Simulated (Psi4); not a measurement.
# Excited-state calculation of CF$_{2}$O

System: CF$_{2}$O.
Method: TDDFT (CAM-B3LYP)/def2-SVP, RKS (Psi4 1.11).

The geometry comes from this level: PBE0-D4/def2-TZVP.

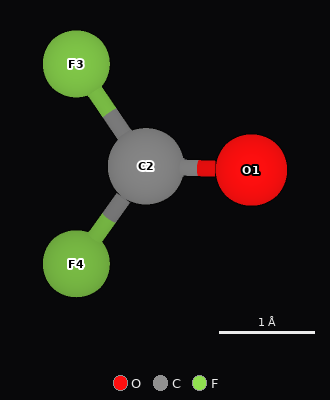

Fig. 1: The structure (ball-and-stick view, seen at a tilt; atoms are numbered from 1 in the order of the input). Bond lengths as drawn: C–F 1.31 Å and C–O 1.17 Å.

## Input (cf2o.inp)
```python
memory 1.6 GB

molecule {
  O     -1.242660    -0.157400     0.153910
  C     -0.091830    -0.011630     0.011370
  F      0.845490    -0.826670     0.424670
  F      0.488990     0.995700    -0.589960
  symmetry c1
}

set {
  basis def2-SVP
  puream true
  scf_type pk
  dft_radial_points 99
  dft_spherical_points 590
  save_jk true
}

from psi4.driver.procrouting.response.scf_response import tdscf_excitations
e, wfn = energy('cam-b3lyp', return_wfn=True)
states = tdscf_excitations(wfn, states=2, tda=False)
```

Run as:
```bash
psi4 -n 1 cf2o.inp cf2o.out
```

## Log
```
Psi4 1.11 release

   => Loading Basis Set <=

    Name: DEF2-SVP
    Role: ORBITAL
    Keyword: BASIS

         ---------------------------------------------------------
                                   SCF
                              RKS Reference
                        1 Threads,   1525 MiB Core
         ---------------------------------------------------------

  ==> Geometry <==

    Molecular point group: c1
    Full point group: C1

    Geometry (in Angstrom), charge = 0, multiplicity = 1:

       Center              X                  Y                   Z               Mass
    ------------   -----------------  -----------------  -----------------  -----------------
         O           -1.308952989314    -0.165797121905     0.162123587127    15.994914619570
         C           -0.158122989314    -0.020027121905     0.019583587127    12.000000000000
         F            0.779197010686    -0.835067121905     0.432883587127    18.998403162730
         F            0.422697010686     0.987302878095    -0.581746412873    18.998403162730

  Running in c1 symmetry.

  Rotational constants: A =      0.39634  B =      0.39454  C =      0.19772 [cm^-1]
  Rotational constants: A =  11881.87358  B =  11828.01929  C =   5927.44264 [MHz]
  Nuclear repulsion =  120.136422940772235

  Charge       = 0
  Multiplicity = 1
  Electrons    = 32
  Nalpha       = 16
  Nbeta        = 16

  ==> Algorithm <==

  SCF Algorithm Type is PK.
  DIIS enabled.
  MOM disabled.
  Fractional occupation disabled.
  Guess Type is SAD.
  Energy threshold   = 1.00e-06
  Density threshold  = 1.00e-06
  Integral threshold = 1.00e-12

  ==> Primary Basis <==

  Basis Set: DEF2-SVP
    Blend: DEF2-SVP
    Number of shells: 24
    Number of basis functions: 56
    Number of Cartesian functions: 60
    Spherical Harmonics?: true
    Max angular momentum: 2

  ==> DFT Potential <==

   => LibXC <=

    Version 7.1.2

   => Composite Functional: CAM-B3LYP <=

    CAM-B3LYP Hyb-GGA Exchange-Correlation Functional

    Deriv               =              1
    GGA                 =           TRUE
    Meta                =          FALSE

    Exchange Hybrid     =           TRUE
    MP2 Hybrid          =          FALSE

   => Exchange Functionals <=

    0.3500         Becke 88 [omega = 0.3300]
    0.4600   Short-range recipe for B88 functional - erf [omega = 0.3300]

   => Exact (HF) Exchange <=

    0.4600            HF,LR [omega = 0.3300]
    0.1900               HF

   => Correlation Functionals <=

    0.1900   Vosko, Wilk & Nusair (VWN5)
    0.8100   Lee, Yang & Parr

   => LibXC Density Thresholds  <==

    XC_HYB_GGA_XC_CAM_B3LYP:  1.00E-14

   => Molecular Quadrature <=

    Radial Scheme          =       TREUTLER
    Pruning Scheme         =           NONE
    Nuclear Scheme         =       TREUTLER

    Blocking Scheme        =         OCTREE
    BS radius alpha        =              1
    Pruning alpha          =              1
    Radial Points          =             99
    Spherical Points       =            590
    Total Points           =         223386
    Total Blocks           =           1695
    Max Points             =            256
    Max Functions          =             55
    Weights Tolerance      =       1.00E-15

  ==> Integral Setup <==

  Using in-core PK algorithm.
   Calculation information:
      Number of atoms:                   4
      Number of AO shells:              24
      Number of primitives:             48
      Number of atomic orbitals:        60
      Number of basis functions:        56

      Integral cutoff                 1.00e-12
      Number of threads:                 1

  Performing in-core PK
  Using 3823218 doubles for integral storage.
  We computed 44005 shell quartets total.
  Whereas there are 45150 unique shell quartets.

  Computing range-separated integrals for PK
  We computed 44005 wK shell quartets total.
  Whereas there are 45150 wK unique shell quartets.

  ==> DiskJK: Disk-Based J/K Matrices <==

    J tasked:                  Yes
    K tasked:                  Yes
    wK tasked:                 Yes
    Omega:               3.300E-01
    Memory [MiB]:              820
    Schwarz Cutoff:          1E-12

  Cached 100.0% of DFT collocation blocks in 0.317 [GiB].

  Minimum eigenvalue in the overlap matrix is 1.3871874480E-02.
  Reciprocal condition number of the overlap matrix is 3.6969659643E-03.
    Using symmetric orthogonalization.

  ==> Pre-Iterations <==

  SCF Guess: Superposition of Atomic Densities via on-the-fly atomic UHF (no occupation information).

   -------------------------
    Irrep   Nso     Nmo
   -------------------------
     A         56      56
   -------------------------
    Total      56      56
   -------------------------

  ==> Iterations <==

                        Total Energy        Delta E     RMS |[F,P]|

   @RKS iter SAD:  -312.37645364332371   -3.12376e+02   0.00000e+00
   @RKS iter   1:  -312.53667207338151   -1.60218e-01   1.18016e-02 DIIS/ADIIS
   @RKS iter   2:  -312.33204038868132    2.04632e-01   1.80712e-02 DIIS/ADIIS
   @RKS iter   3:  -312.69050538920374   -3.58465e-01   1.79215e-03 DIIS/ADIIS
   @RKS iter   4:  -312.69328108076388   -2.77569e-03   6.21431e-04 DIIS/ADIIS
   @RKS iter   5:  -312.69366454022668   -3.83459e-04   9.91586e-05 DIIS
   @RKS iter   6:  -312.69367835261301   -1.38124e-05   2.93651e-05 DIIS
   @RKS iter   7:  -312.69367975492833   -1.40232e-06   4.50227e-06 DIIS
   @RKS iter   8:  -312.69367982399626   -6.90679e-08   5.56327e-07 DIIS
  Energy and wave function converged.

  ==> Post-Iterations <==

   Electrons on quadrature grid:
      Ntotal   =   32.0000003533 ; deviation = 3.533e-07

    Orbital Energies [Eh]
    ---------------------

    Doubly Occupied:

       1A    -24.838076     2A    -24.837975     3A    -19.259281
       4A    -10.525589     5A     -1.409145     6A     -1.331018
       7A     -1.186909     8A     -0.765930     9A     -0.702629
      10A     -0.660270    11A     -0.621754    12A     -0.554988
      13A     -0.547701    14A     -0.534835    15A     -0.471101
      16A     -0.428613

    Virtual:

      17A      0.040219    18A      0.135472    19A      0.310967
      20A      0.355270    21A      0.417886    22A      0.457944
      23A      0.482447    24A      0.683238    25A      0.916577
      26A      1.031234    27A      1.061104    28A      1.114954
      29A      1.169344    30A      1.197364    31A      1.256050
      32A      1.333333    33A      1.397382    34A      1.442743
      35A      1.617387    36A      1.627218    37A      1.710638
      38A      1.825198    39A      1.875240    40A      2.013884
      41A      2.203260    42A      2.674062    43A      2.709702
      44A      2.957323    45A      3.006314    46A      3.064834
      47A      3.085978    48A      3.097231    49A      3.106952
      50A      3.391030    51A      3.400792    52A      3.471905
      53A      3.494415    54A      3.791774    55A      3.875526
      56A      4.049772

    Final Occupation by Irrep:
              A
    DOCC [    16 ]
    NA   [    16 ]
    NB   [    16 ]

  @RKS Final Energy:  -312.69367982399626

   => Energetics <=

    Nuclear Repulsion Energy =            120.1364229407722348
    One-Electron Energy =                -670.5080190964649773
    Two-Electron Energy =                 263.5658367808615026
    DFT Exchange-Correlation Energy =     -25.8879204491650654
    Empirical Dispersion Energy =           0.0000000000000000
    VV10 Nonlocal Energy =                  0.0000000000000000
    Total Energy =                       -312.6936798239962627

Computation Completed

Properties will be evaluated at   0.000000,   0.000000,   0.000000 [a0]

Properties computed using the SCF density matrix

 Multipole Moments:

 ------------------------------------------------------------------------------------
     Multipole            Electronic (a.u.)      Nuclear  (a.u.)        Total (a.u.)
 ------------------------------------------------------------------------------------

 L = 1.  Multiply by 2.5417464519 to convert [e a0] to [Debye]
 Dipole X            :          1.5565797           -1.1401014            0.4164784
 Dipole Y            :          0.1971698           -0.1444089            0.0527609
 Dipole Z            :         -0.1927984            0.1412094           -0.0515891
 Magnitude           :                                                    0.4229650

 ------------------------------------------------------------------------------------

	total time  =          6 seconds =       0.10 minutes

******************************************************************************************
**********                               WARNING                                **********
**********       The names of excited state variables changed between 1.5       **********
**********     and 1.6. For a quick solution, remove the symmetry specifier     **********
**********   from the variable name. For full details, see 'Notes on Psivars'   **********
**********                        in the documentation.                         **********
******************************************************************************************

         ---------------------------------------------------------
                         TDSCF excitation energies
         ---------------------------------------------------------

  ==> Options <==

     Residual threshold  : 1.0000e-04
     Initial guess       : denominators
     Reference           : RHF
     Solver type         : RPA (Hamiltonian)

  ==> Requested Excitations <==

      2 singlet states with A symmetry

  ==> Seeking the lowest 2 singlet states with A symmetry

                        Generalized Hamiltonian Solver

  ==> Options <==

    Max number of iterations        = 60
    Eigenvector tolerance           = 1.0000e-04
    Max number of expansion vectors = 400

  => Iterations <=
                              Max[D[value]]     Max[|R|]   # vectors
  HamiltonianSolver iter   1:   3.92654e-01  9.88005e-02      8
  HamiltonianSolver iter   2:   2.19844e-03  1.57218e-02     12
  HamiltonianSolver iter   3:   3.65787e-05  4.02899e-03     16
  HamiltonianSolver iter   4:   1.96231e-06  7.19654e-04     20
  HamiltonianSolver iter   5:   5.55318e-08  1.01845e-04     24
  HamiltonianSolver iter   6:   9.77510e-10  1.52901e-05     26      Converged

******************************************************************************************
**********                               WARNING                                **********
**********  Length-gauge rotatory strengths are **NOT** gauge-origin invariant  **********
******************************************************************************************

                                    Excitation Energy         Total Energy        Oscillator Strength             Rotatory Strength
     #   Sym: GS->ES (Trans)        au              eV              au          au (length)    au (velocity)    au (length)    au (velocity)
    ---- -------------------- --------------- --------------- --------------- --------------- --------------- --------------- ---------------
     1        A->A (1 A)       0.26423         7.18993        -312.42945       0.0000          0.0000         -0.0000          0.0000
     2        A->A (1 A)       0.39143         10.65131       -312.30225       0.0000          0.0000         -0.0000         -0.0000

Contributing excitations and de-excitations
Only contributions with abs(coeff) > 1.00e-01 will be printed:

Excited State    1 (1 A):   0.26423 au   172.44 nm f = 0.0000
  Sums of squares: Xssq =  1.000747e+00; Yssq =  7.466132e-04; Xssq - Yssq =  1.000000e+00
     16a  ->  17a    -0.998051 (99.611%)

Excited State    2 (1 A):   0.39143 au   116.40 nm f = 0.0000
  Sums of squares: Xssq =  1.000135e+00; Yssq =  1.352920e-04; Xssq - Yssq =  1.000000e+00
     14a  ->  17a    -0.998540 (99.708%)

******************************************************************************************
**********                               WARNING                                **********
**********       The names of excited state variables changed between 1.5       **********
**********     and 1.6. For a quick solution, remove the symmetry specifier     **********
**********   from the variable name. For full details, see 'Notes on Psivars'   **********
**********                        in the documentation.                         **********
******************************************************************************************

    Psi4 run time: 0:00:14.40
```

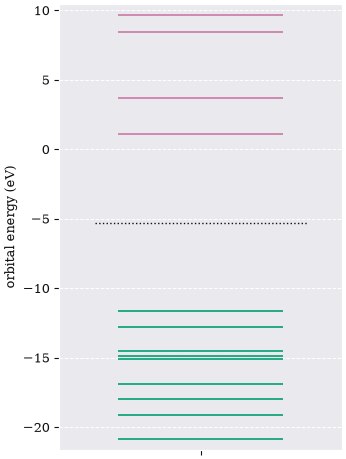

Fig. 2: Orbital energies near the frontier; the dotted line parts filled from empty levels, and levels within 0.02 eV of each other stand side by side. Highest filled −11.66 eV, lowest empty 1.09 eV, 12.75 eV apart.

## Summary

| quantity | value |
| --- | --- |
| outcome | converged |
| total energy | −312.693680 hartree |
| basis functions | 56 |
| HOMO | −11.66 eV |
| LUMO | 1.09 eV |
| dipole moment | 1.08 D |
| lowest excitation | 7.19 eV |
| hardware | 1 thread of Intel Xeon @ 2.70GHz, 189 GiB of memory available, shared host |
| wall time | 17 s |
| peak memory | 0.57 GiB |
